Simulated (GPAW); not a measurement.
# Interlayer exchange in Co4/Ru(n)/Co4(0001) against spacer thickness

Two Co films of 4 layers are parted by n layers of Ru. Aim: the sign and size of their coupling as n grows.

Calculated with GPAW 26.7.0; PBE; plane waves with GPAW's PAW setups, scalar-relativistic.

## (1) The starting structure

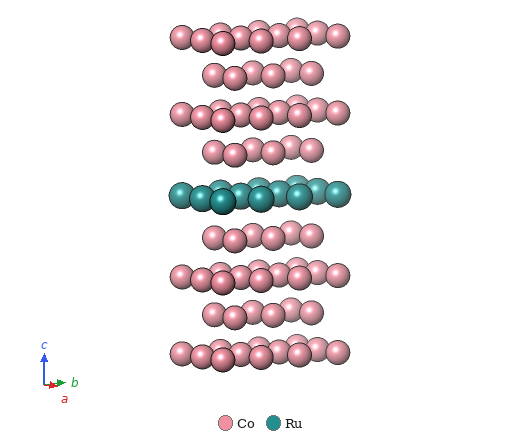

The cell as given, from the side, with the c axis up (cobalt pink, ruthenium teal). 2×3×1 cells are drawn. Some periodic images of atoms are drawn too.

The cell holds 9 atoms: 8 Co and 1 Ru. Its edges and angles: a = 2.706 Å, b = 2.706 Å, c = 26.397 Å, α = 90.0°, β = 90.0°, γ = 120.0°. Model film: ideal sites on the in-plane mesh of the substrate or spacer, layer spacings from atomic volumes, unrelaxed, 12 Å of vacuum. Vacuum lies along c.

Structure file:

```cif
data_structure
_symmetry_space_group_name_H-M 'P 1'
_symmetry_Int_Tables_number 1
_cell_length_a 2.7060
_cell_length_b 2.7060
_cell_length_c 26.3974
_cell_angle_alpha 90.000
_cell_angle_beta 90.000
_cell_angle_gamma 120.000
_cell_volume 167.40
loop_
_atom_site_label
_atom_site_type_symbol
_atom_site_fract_x
_atom_site_fract_y
_atom_site_fract_z
_atom_site_occupancy
Co1 Co 0.00000 0.00000 0.22729 1
Co2 Co 0.33333 0.66667 0.29360 1
Co3 Co 0.00000 0.00000 0.35991 1
Co4 Co 0.33333 0.66667 0.42622 1
Ru5 Ru 0.00000 0.00000 0.50000 1
Co6 Co 0.33333 0.66667 0.57378 1
Co7 Co 0.00000 0.00000 0.64009 1
Co8 Co 0.33333 0.66667 0.70640 1
Co9 Co 0.00000 0.00000 0.77270 1
```

This is the thinnest of the films shown.

## (2) The first case, n = 1

This run shows input and output; the others differ in the layers and in the signs of the starting moments.

File order1.py:

```python
import json
import numpy as np
from ase import Atoms
from ase.parallel import paropen, parprint
from gpaw import GPAW

atoms = Atoms(['Co', 'Co', 'Co', 'Co', 'Ru', 'Co', 'Co', 'Co', 'Co'],
    cell=[[2.706, 0.0, 0.0],
         [-1.353, 2.343465, 0.0],
         [0.0, 0.0, 26.397416]],
    scaled_positions=[[0.0, 0.0, 0.227295],
         [0.333333, 0.666667, 0.293604],
         [0.0, 0.0, 0.359914],
         [0.333333, 0.666667, 0.426223],
         [0.0, 0.0, 0.5],
         [0.333333, 0.666667, 0.573777],
         [0.0, 0.0, 0.640086],
         [0.333333, 0.666667, 0.706396],
         [0.0, 0.0, 0.772705]],
    pbc=True,
    magmoms=[1.8, 1.8, 1.8, 1.8, 0.0, 1.8, 1.8, 1.8, 1.8])
atoms.calc = GPAW(mode={'name': 'pw', 'ecut': 450},
    xc='PBE',
    kpts={'size': (20, 20, 1), 'gamma': True},
    occupations={'name': 'fermi-dirac', 'width': 0.05},
    convergence={'density': 1e-05, 'energy': 1e-05},
    maxiter=200,
    mixer={'name': 'pulay', 'beta': 0.03, 'nmaxold': 8, 'weight': 100},
    symmetry={'tolerance': 1e-4},
    txt='order1.txt')
e = atoms.get_potential_energy(force_consistent=True)
res = {'free_energy': e, 'energy_sigma0': atoms.get_potential_energy(), 'fermi_energy': atoms.calc.get_fermi_level()}
res['moments'] = atoms.get_magnetic_moments().tolist()
res['total'] = atoms.get_magnetic_moment()
parprint('site moments (muB):', np.round(res['moments'], 3))
parprint(f"total moment: {res['total']:.3f} muB")
parprint(f'free energy: {e:.6f} eV')
atoms.calc.write('order1.gpw')
with paropen('results.json', 'w') as f:
    json.dump(res, f)
```

Command:

```bash
> OMP_NUM_THREADS=1 mpirun -n 4 gpaw python order1.py > order1.log
```

Numbers of over 12 decimals in the logs are rounded to 6 here.

The log of the run:

```text
site moments (muB): [ 1.831  1.734  1.628  1.259 -0.043  1.259  1.628  1.734  1.831]
total moment: 12.512 muB
free energy: -70.562961 eV

--- order1.txt ---
Input parameters:
  mode=PW(ecut=450),
  convergence={'density': 1e-05, 'energy': 1e-05},
  kpts=MonkhorstPack(size=(20, 20, 1), gamma=True),
  maxiter=200,
  mixer=Pulay(name='pulay', nmaxold=8, beta=0.03, weight=100, sigma=0.015, g_ss=None),
  occupations=Occupations(name='fermi-dirac', width=0.05),
  symmetry=Symmetry(tolerance=0.0001),
  xc=XC(name='PBE')

Diagonalizing LCAO Hamiltonian
Converting LCAO to pw mode

       Co

        Co

       Co
        Co

       Ru

        Co

       Co
        Co

       Co

Atoms  # Å, Bohr magnetons
|   | symbol |         x |        y |         z |    initial magnetic moments |
|---|--------|-----------|----------|-----------|-----------------------------|
| 0 |     Co |  0.000000 | 0.000000 |  6.000001 | ( 0.0000,  0.0000,  1.8000) |
| 1 |     Co | -0.000001 | 1.562311 |  7.750387 | ( 0.0000,  0.0000,  1.8000) |
| 2 |     Co |  0.000000 | 0.000000 |  9.500800 | ( 0.0000,  0.0000,  1.8000) |
| 3 |     Co | -0.000001 | 1.562311 | 11.251186 | ( 0.0000,  0.0000,  1.8000) |
| 4 |     Ru |  0.000000 | 0.000000 | 13.198708 | ( 0.0000,  0.0000,  0.0000) |
| 5 |     Co | -0.000001 | 1.562311 | 15.146230 | ( 0.0000,  0.0000,  1.8000) |
| 6 |     Co |  0.000000 | 0.000000 | 16.896616 | ( 0.0000,  0.0000,  1.8000) |
| 7 |     Co | -0.000001 | 1.562311 | 18.647029 | ( 0.0000,  0.0000,  1.8000) |
| 8 |     Co |  0.000000 | 0.000000 | 20.397415 | ( 0.0000,  0.0000,  1.8000) |

Number of symmetries: 12

BZ-sampling:
  Number of BZ points: 400
  Number of IBZ points: 44

  Monkhorst-Pack size: [20, 20, 1]
  Monkhorst-Pack shift: [0.025, 0.025, 0.0]

Plane wave coefficients: 3665
Cutoff: 450.000000 eV

Spin-components: 2 (collinear spins)
Bands:           66
Projectors:      54
Spin-degeneracy: 1
Datatype:        complex128

Parallelization:
  kpt:    4
  domain: 1
  band:   1

Density:
  Valence electrons: 88.0
  Components: 2
  Grid points: [ 14  14 135]
  Charge: 0.0  # |e|

Potential:
  Grid points: [ 14  14 135]

[... setups left out ...]
Reference energy: -426466.804229  # eV

convergence criteria:
- Maximum integral of absolute [dens]ity change: 1e-05 electrons / valence electron
- Maximum [total energy] change in last 3 cyles: 1e-05 eV / valence electron
- Maximum integral of absolute [eigenst]ate change: 4e-08 eV^2 / valence electron
maximum number of iterations: 200

SCF iterations
|iter     |      energy | eigst |  dens |  magmom |
|---------|-------------|-------|-------|---------|
|iter:   1|       0s |  -76.432336 | +0.37 |       | +14.4224|
|iter:   2|      11s |  -75.882404 | -0.84 | -0.85 | +14.3120|
|iter:   3|      21s |  -73.809172 | -1.40 | -0.72 | +14.3095|
|iter:   4|      32s |  -71.485151 | -2.11 | -0.82 | +14.2476|
|iter:   5|      42s |  -70.864885 | -2.13 | -1.07 | +14.1238|
|iter:   6|      53s |  -70.475427 | -2.01 | -1.16 | +13.9558|
|iter:   7|      63s |  -70.296054 | -1.94 | -1.26 | +13.7500|
|iter:   8|      74s |  -70.304301 | -3.03 | -1.38 | +13.7727|
|iter:   9|      84s |  -70.317014 | -2.31 | -1.36 | +13.4672|
|iter:  10|      95s |  -70.349199 | -2.89 | -1.50 | +13.3373|
[... 37 iterations left out ...]
|iter:  48|     446s |  -70.514119c| -7.94c| -4.45 | +12.5140|
|iter:  49|     451s |  -70.514120c| -8.40c| -4.61 | +12.5139|
|iter:  50|     456s |  -70.514120c| -9.02c| -4.65 | +12.5138|
|iter:  51|     461s |  -70.514120c| -8.96c| -4.67 | +12.5134|
|iter:  52|     466s |  -70.514120c| -9.12c| -4.76 | +12.5133|
|iter:  53|     471s |  -70.514120c| -9.22c| -4.79 | +12.5130|
|iter:  54|     476s |  -70.514120c| -9.25c| -4.84 | +12.5126|
|iter:  55|     481s |  -70.514120c| -9.30c| -4.88 | +12.5124|
|iter:  56|     486s |  -70.514120c| -9.05c| -4.93 | +12.5120|
|iter:  57|     491s |  -70.514120c| -9.46c| -5.08c| +12.5119|

Converged in 57 steps
Energy contributions relative to reference atoms: (reference = -426466.804229)

Energy contributions:
  Kinetic:          70.162831
  Coulomb:         -61.129832
  Zero:              1.829106
  External:          0.000000
  Xc:              -81.327385
  Entropy:          -0.097681
  Spinorbit:         0.000000
  ----------------------------
  Free energy:     -70.562961
  Extrapolated:    -70.514120

dipole moment: (-27.272287, -28.860004, -0.000111)  # |e|*Ang

Total magnetic moment: (0.000000, 0.000000, 12.511948)

Local magnetic moments
|        x |        y |         z |
|----------|----------|-----------|
| 0.000000 | 0.000000 |  1.831251 |  # Co   0
| 0.000000 | 0.000000 |  1.734294 |  # Co   1
| 0.000000 | 0.000000 |  1.627623 |  # Co   2
| 0.000000 | 0.000000 |  1.258759 |  # Co   3
| 0.000000 | 0.000000 | -0.043108 |  # Ru   4
| 0.000000 | 0.000000 |  1.258759 |  # Co   5
| 0.000000 | 0.000000 |  1.627623 |  # Co   6
| 0.000000 | 0.000000 |  1.734294 |  # Co   7
| 0.000000 | 0.000000 |  1.831251 |  # Co   8

Fermi level: 4.935
Eigenvalues  # (at kpt = [-0.000, -0.000, 0.000])
| band index |      eig [eV] | occ [0-1] |      eig [eV] | occ [0-1] |
|------------|---------------|-----------|---------------|-----------|
|          0 |       -68.040 |     1.000 |       -68.054 |     1.000 |
|        ... |               |           |               |           |
|         40 |         3.114 |     1.000 |         4.963 |     0.367 |
|         41 |         3.436 |     1.000 |         4.977 |     0.305 |
|         42 |         3.436 |     1.000 |         5.044 |     0.102 |
|         43 |         3.727 |     1.000 |         5.044 |     0.102 |
[...]
|         52 |         4.447 |     1.000 |         5.882 |     0.000 |
|         53 |         4.447 |     1.000 |         5.968 |     0.000 |
|         54 |         4.900 |     0.670 |         5.968 |     0.000 |
|        ... |               |           |               |           |
|         65 |        17.172 |     0.000 |        17.686 |     0.000 |

No gap
No difference between direct/indirect transitions
```

Run time: 8.5 min. Hardware: 4 MPI ranks of Arm Neoverse V1, shared host; peak memory 1.3 GiB; 34 min of CPU time.

Spin moment in the augmentation sphere by atom:

```csv
atom,spin moment in the augmentation sphere (μB)
Co1,1.83
Co2,1.73
Co3,1.63
Co4,1.26
Ru5,-0.04
Co6,1.26
Co7,1.63
Co8,1.73
Co9,1.83
```

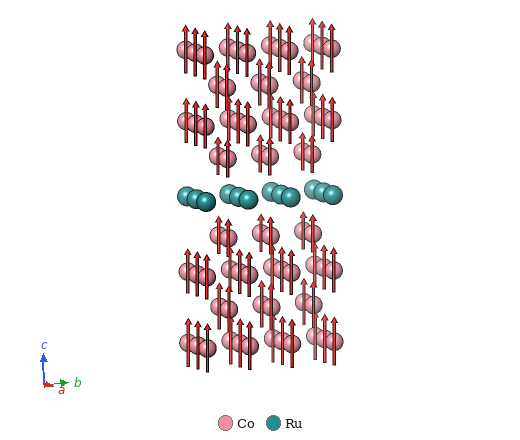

Spin moment in the augmentation sphere as arrows, the longest 1.83 μB. Up and down stand for the sign. Arrows give size and sign along the axis of quantisation, drawn up and down the page. 2×3×1 cells are drawn. Some periodic images of atoms are drawn too.

## (3) The series

Both alignments use one cell and one 20×20×1 mesh; energies are free energies at a smearing of 0.05 eV. With an energy per area of −J m1·m2 for the films' unit vectors, J = (E_opposed − E_parallel) / 2A; A = 6.341 Å², and 1 meV/Å² is 16.022 mJ/m².

| n | parallel (eV) | opposed (eV) | opposed less parallel (meV) | J (mJ/m²) | Co moment at the interface, parallel (μB) | largest Ru moment, parallel (μB) |
| --- | --- | --- | --- | --- | --- | --- |
| 1 | -70.5630 | -70.6015 | -38.57 | -48.72 | 1.26 | -0.04 |
| 2 | -80.0139 | -79.9976 | +16.34 | +20.64 | 1.35 | -0.07 |
| 3 | -89.4362 | -89.4280 | +8.24 | +10.41 | 1.41 | -0.09 |
| 4 | -98.8571 | -98.8732 | -16.09 | -20.33 | 1.35 | -0.03 |
| 5 | -108.2967 | -108.2986 | -1.86 | -2.35 | 1.34 | -0.05 |
| 6 | -117.7410 | -117.7327 | +8.37 | +10.57 | 1.37 | -0.06 |

```
n = 4: J = -16.09 meV / (2 × 6.341 Å²) × 16.022 = -20.33 mJ/m²
```

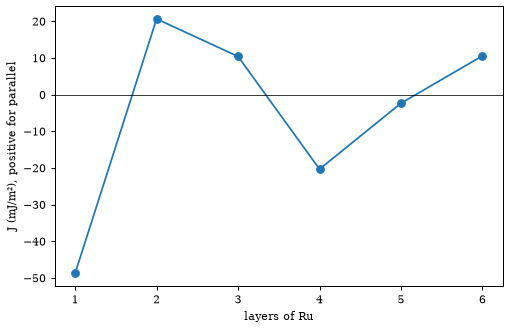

Coupling of the Co films against the thickness of the Ru spacer.

## (4) What came out

| Item | Value |
| --- | --- |
| strongest coupling | -48.72 mJ/m² at n = 1 |
| opposed alignment lower by over 1 meV at | n = 1, 4, 5 |
| changes of sign among values over 1 meV | 3 |

The films prefer opposed alignment at n = 1, 4 and 5; the coupling is strongest at n = 1 and changes sign 3 times over the thicknesses shown. Differences under about 1 meV are not resolved: mesh and smearing were not tested, and they matter more as the spacer grows. Ideal, flat, unrelaxed interfaces usually couple far more strongly than grown samples. Spin–orbit coupling and non-collinear alignments are left out. In this two-layer stacking the registry of the two films alternates with odd and even n, which can add an alternation of its own.

[Logs and program files are shortened in this print: banners, set-up blocks, solver, clock and traceback lines can be left out without a mark of their own.]

[Logs are printed without paths, hosts, clocks, repeated set-up lines and the standing remarks that a program may print on its own settings, such as how far it seeks lower states.]

[Hosts, paths, dates, database ids (printed as entryN), source tags and the programs' standing remarks are cut or masked in the printed files.]

[Where a cell is said to come from a database of computed structures, the database is the Materials Project.]
